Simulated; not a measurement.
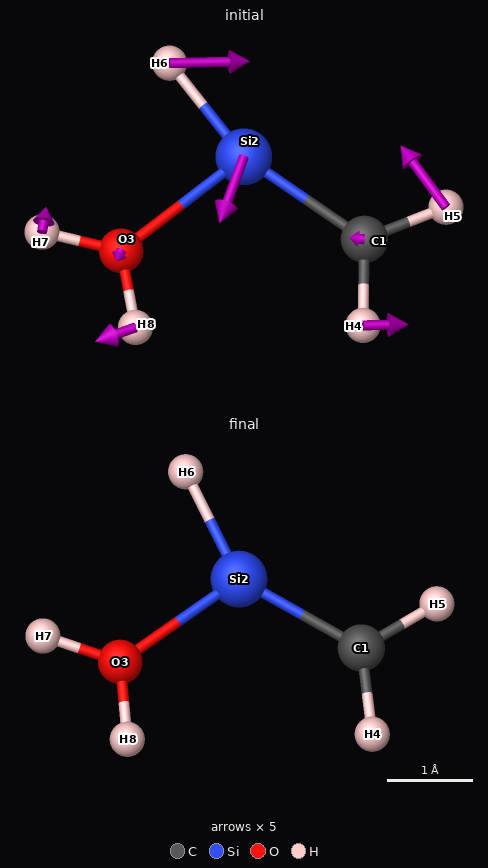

The structure of CH5OSi (charge +1) before (top) and after (bottom) a relaxation, at one scale. The purple arrows give the displacements, magnified 5 times.

A ball-and-stick model, seen from a free direction.

Level of theory: RKS PBE0-D4/def2-TZVP.

The input:
```yaml
crystal:
  periodic: [false, false, false]
  atoms:
    - {symbol: C, position_ang: [-1.199820, 0.705990, -0.679410]}
    - {symbol: Si, position_ang: [0.289040, 0.789890, 0.218300]}
    - {symbol: O, position_ang: [0.867680, -1.037010, 0.460550]}
    - {symbol: H, position_ang: [-1.640810, -0.228210, -0.999360]}
    - {symbol: H, position_ang: [-1.745630, 1.594380, -0.954210]}
    - {symbol: H, position_ang: [1.430690, 1.302370, 0.935430]}
    - {symbol: H, position_ang: [1.659430, -1.362430, 0.915690]}
    - {symbol: H, position_ang: [0.339420, -1.764990, 0.103020]}
basis:
  gaussian: {orbitals: def2-TZVP}
total_charge: 1
hamiltonian: {xc: pbe0, dispersion: d4}
relax: {f_tol: 0.005, max_steps: 200}
```

Launched with:
```bash
dft run in.yaml --threads 2 --pin off --events-out ev --progress --plain --max-ram 4352MiB
```

### What changed between the two?

The largest move after the best rigid fit is that of H6, 0.19 Å. Largest moves by element: H 0.19 Å, Si 0.18 Å, C 0.04 Å, O 0.03 Å. Near-neighbour distances that change, for instance: Si2–O3 1.932 → 1.807 Å, C1–Si2 1.741 → 1.670 Å, Si2–H6 1.442 → 1.464 Å, C1–H5 1.078 → 1.086 Å. Bond angles that change, for instance: C1–Si2–H6 161.9° → 144.3°, O3–Si2–H6 92.1° → 101.9°, C1–Si2–O3 106.0° → 113.8°. The energy falls by 26.7 kJ/mol in 6 accepted moves (7 points after the start). The largest force component goes from 2 to 0.0029 eV/Å. The line search rejected the trial step at point 4 of the run, counted from 0. The run took 6.5 s on 2 threads of AMD EPYC 9R45 96-Core, on a shared host.
